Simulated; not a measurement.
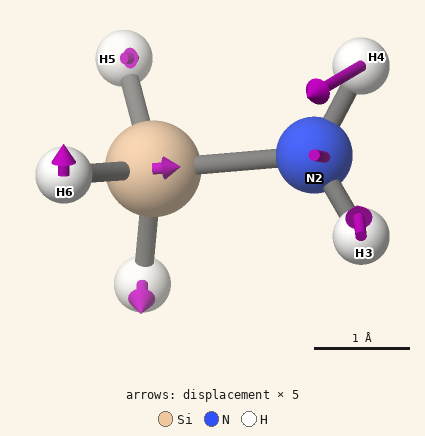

A relaxation of SiNH₅. The starting structure is drawn; purple arrows show the displacements, magnified 5 times. The two geometries are superimposed by the best rigid fit.

Style: ball-and-stick. Shown at a tilt.

The run prepares the start of a later molecular dynamics calculation, from a guessed geometry.

All numbers below come from an electronic-structure code, RKS B3LYP-D4/def2-SVP. Settings: no spin polarisation; force threshold 0.02 eV/Å; at most 40 steps.

Question: Which element moves most?

Answer: Hydrogen: up to 0.25 Å, against 0.18 Å for nitrogen.

Question: Describe the change and its energy.

Answer: After 7 accepted moves (8 points after the start) the energy has fallen by 7.07 kcal/mol. The largest force component goes from 2.8 to 0.0096 eV/Å. The line search rejected the trial step at point 5 of the run, counted from 0. The forces were under the threshold at step 6 (counted from 0), but the run went on from there. An H atom moves most after the best rigid fit: 0.25 Å. Largest moves by element: H 0.25 Å, N 0.18 Å, Si 0.06 Å. Near-neighbour distances that change, for instance: N–Si 1.820 → 1.737 Å, H–N 1.060 → 1.016 Å, H–Si 1.459 → 1.501 Å. Bond angles that change, for instance: H–N–H 120.0° → 110.1°, N–Si–H 109.5° → 116.5°, H–Si–H 109.5° → 107.0°. Cost: 12 s on 1 thread of Arm Neoverse V1, on a shared host, peak memory 0.11 GiB.
